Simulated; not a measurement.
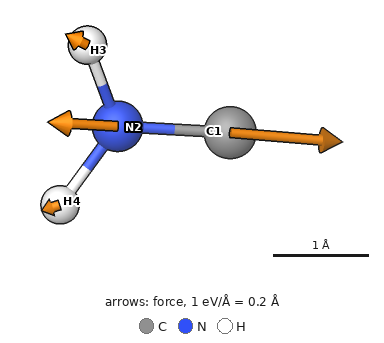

Starting geometry of CH$_{2}$N (multiplicity 2) with the computed forces as orange arrows. The picture is a ball-and-stick view, seen at a tilt.

The calculation used UKS PBE-D4/def2-SVP.

Input file:
```yaml
crystal:
  periodic: [false, false, false]
  atoms:
    - {symbol: C, position_ang: [0.407795, -0.211510, 0.512950]}
    - {symbol: N, position_ang: [0.288188, 0.645043, -0.343143]}
    - {symbol: H, position_ang: [0.896112, 1.459850, -0.259964]}
    - {symbol: H, position_ang: [-0.510540, 0.651518, -0.985632]}
basis:
  gaussian: {orbitals: def2-SVP}
magnetization: {spin_polarized: true, initial_magnetization: 1}
hamiltonian: {xc: pbe, dispersion: d4}
relax: {f_tol: 0.03, max_steps: 250}
```

Run as
```bash
dft run in.yaml --threads 2 --pin off --events-out ev --progress --plain --max-ram 4352MiB
```

> What follows when this structure is relaxed?

It isn't relaxed: the largest force vector, on C1, is 6.22 eV/Å. The final displacements follow the starting forces only in part (cosine between the two patterns 0.58). The atom that moves furthest after the best rigid fit is C1 (0.10 Å). By element the largest moves are C 0.10 Å, H 0.08 Å, N 0.06 Å. Among the contacts that change: C1–N2 1.217 → 1.296 Å, N2–H3 1.020 → 1.043 Å, N2–H4 1.025 → 1.043 Å. Bond angles that change, for instance: H3–N2–H4 120.7° → 112.3°, C1–N2–H3 116.5° → 123.8°, C1–N2–H4 121.5° → 123.8°. Over 5 geometry steps the energy falls by 0.330 eV. Largest force component: 4.6 eV/Å at the start, 0.0086 eV/Å at the end.

Timing: the run behind this (4 atoms in its input) took 2.5 s on 2 threads of Arm Neoverse V2. The host was shared with other jobs. The program was a development build.
